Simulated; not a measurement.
# Ta2N monolayer: vibrational entropy S against temperature, fitted and tested on a withheld row

System: Ta2N monolayer, 1 N and 2 Ta in the cell. Cell as run: a = 3.068, b = 3.068, c = 28.600 Å, angles 90.0, 90.0, 120.0°, 3 atoms. From the study “Ta2N monolayer: phonons and vibrational spectra”.

Method: DFT PBEsol, scalar-relativistic, plane waves, PAW; PAW set soft_1. Settings shared by all rows: cutoff 420 eV, 18×18×1 k-mesh, 6×6×1 q-mesh, Methfessel-Paxton occupations, smearing width 0.2 eV, PAW set soft 1. Values taken over the cell's volume include its vacuum. The program's warnings: eigensolver not converged, symmetry narrowed by fft grid and vibrations at or below zero. No mode is imaginary at the 7 irreducible wavevectors solved, but between them the interpolated path dips to 3.7i cm⁻¹, so stability is not settled. The phonon runs are without spin polarisation, although the cell has an odd electron count. In a sheet or slab the interpolated bending branch near Γ is rough, since the rotational sum rule isn't imposed. Spin-orbit coupling is left out, which can matter for the heavy elements here. A phonon run warned that its eigensolver left some bands unconverged in a pass. The starting cell was built on a prototype and not taken from a measurement.

Harmonic thermodynamic functions per atom, from the density of states. Interpolated from a 6×6×1 q mesh.

Results; the value marked ? is withheld:

```tsv
temperature (K)	vibrational entropy S (J/mol-atom/K)
0	0.00
100	10.32
200	21.04
300	28.96
400	35.20
500	?
600	44.56
700	48.24
800	51.45
900	54.31
1000	56.88
```

What vibrational entropy S should the row at temperature = 500 K hold? Fit a suitable law to the other rows.

**Law.** At high temperature the harmonic entropy is S = 3R [ln(T/θ₀) + 1] + b/T², with kθ₀ the geometric mean of ħω, so S − 3R ln T is a straight line in 1/T² (3R = 24.943 J/(mol K), T in K). Only rows from 300 K up are used. In symbols, S − 3R ln T = c0 + c1 (10⁴/T²), with vibrational entropy S in J/mol-atom/K.

**Fit.** Least squares on 7 rows: the means are 0.0371096 for 10⁴/T² and -114.829 for S − 3R ln T; the sums about the means are Sxx = 0.00829651 and Sxy = 0.173493. So c1 = Sxy/Sxx = 20.9116 and c0 = -114.829 − c1 × 0.0371096 = -115.605.

```tsv
temperature (K)	10⁴/T²	S − 3R ln T	computed	fit	computed − fit
300	0.11111	-113.3117	28.96	28.990	-0.030
400	0.0625	-114.2475	35.20	35.149	0.051
600	0.027778	-115.0012	44.56	44.537	0.023
700	0.020408	-115.1662	48.24	48.228	0.012
800	0.015625	-115.2869	51.45	51.459	-0.009
900	0.012346	-115.3649	54.31	54.328	-0.018
1000	0.01	-115.4229	56.88	56.907	-0.027
```

The intercept is 3R (1 − ln θ₀), so θ₀ = exp(1 − c0/3R) = 280 K, or 195 cm⁻¹.

**Prediction.** At temperature = 500 K, 10⁴/T² = 0.04, the fit gives S − 3R ln T = -114.7685, so the law predicts 40.245 J/mol-atom/K. The computed value is 40.29 J/mol-atom/K, 0.045 above the prediction (0.1 % of it). The row lies between fitted rows, so this is an interpolation.

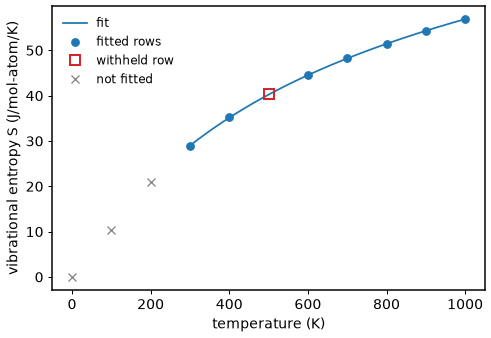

The rows, the fitted law and the withheld row.

Run time: 20 min on 4 threads of Arm Neoverse V2, shared host (DFPT phonons, PBEsol, Ta2N, 3 atoms, k-mesh 18×18×1, cutoff 420 eV, q-mesh 6×6×1).

[Logs are printed without paths, hosts, clocks, repeated set-up lines and the standing remarks that a program may print on its own settings, such as how far it seeks lower states.]

[Hosts, paths, dates, database ids (printed as entryN), source tags and the programs' standing remarks are cut or masked in the printed files.]
